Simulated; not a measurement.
Zn2Pb3

Input

```
crystal:
  lattice:
    - [5.0006128775, 0.0, 0.0]
    - [-2.5003064388, 4.3306577864, 0.0]
    - [0.0, 0.0, 6.9951984411]
  atoms:
    - { symbol: Zn, position: [0.3333333333, 0.6666666667, 0.2013288529] }
    - { symbol: Zn, position: [0.6666666667, 0.3333333333, 0.7986711471] }
    - { symbol: Pb, position: [0.0, 0.0, 0.0] }
    - { symbol: Pb, position: [0.3333333333, 0.6666666667, 0.6647455469] }
    - { symbol: Pb, position: [0.6666666667, 0.3333333333, 0.3352544531] }
basis:
  ecutwfc: 420
kpoints:
  mp_grid: { grid: [6, 6, 6] }
hamiltonian:
  xc: pbe
scf:
  occupations: { method: gaussian, width: 0.1 }
output:
  forces: true
  stress: true
  eigenvalues: true
  write_density: true
  write_potential: true
  elf: true
  volumetric_format: npy
relax:
  adjacent_minimum: "off"
  f_tol: 0.01
  max_steps: 30
  cell: { stress_tol: 0.1, fix: [volume] }
```

Launched as:

```sh
dft run input.yaml --threads 1 --pin off --max-ram 2560MiB --backend cpu --events-out ev --progress --plain --runs-dir out
```

Below, planes, directions and counts refer to the conventional cell (a = 4.99 Å, b = 4.99 Å, c = 7.02 Å, α = 90.00°, β = 90.00°, γ = 120.00°).

The fields are those of the relaxed geometry.

Space group P-3m1; a cell that goes back to a database of computed crystals (as listed there, or changed since), not necessarily the ambient phase; a generated structure, not necessarily the stable one; changed on purpose from its base cell (volume × 1.10, shape and atoms relaxed); computed pressure about −3 GPa in this cell.

The calculation used an electronic-structure code, DFT PBE, scalar-relativistic, plane waves, PAW.

Question: Predict the valence pseudo-density and electron localisation function between the atoms.

Answer: Zn–Pb (3.23 Å): ρ is about 0.15 e/Å³ halfway; the ELF is about 0.25 at the midpoint: no shared electron pair shows on this line.

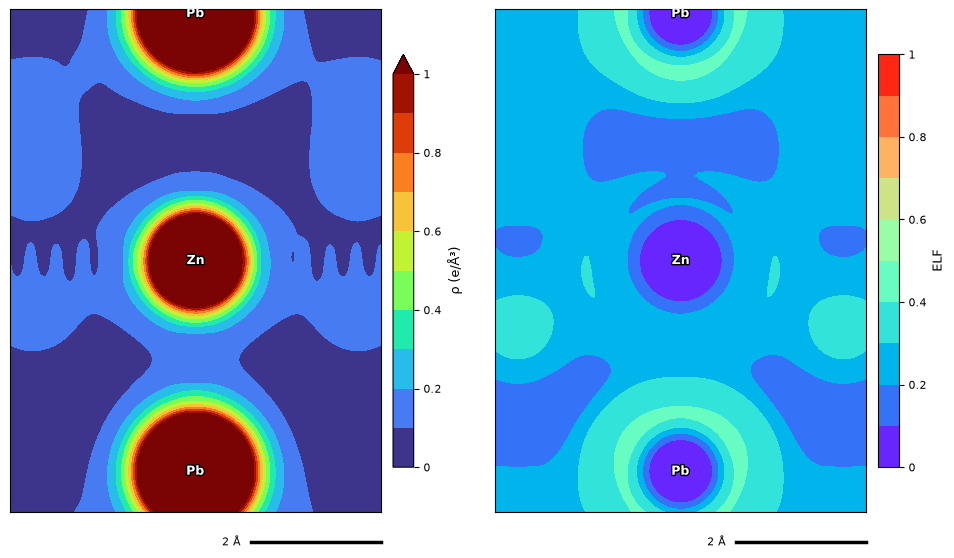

Computed valence pseudo-density and electron localisation function on the (010) plane of the conventional cell, in this order. 

Core electrons are frozen (PAW), and the valence fields are smoothed inside the atomic spheres.

The PBE fixed-volume relaxation behind this (5 atoms in its input) took 49 s of wall time on one thread of Intel Xeon Platinum 8375C (Ice Lake), with a peak memory of 0.58 GiB. The host was shared, so the time is rough. The program was a development build.
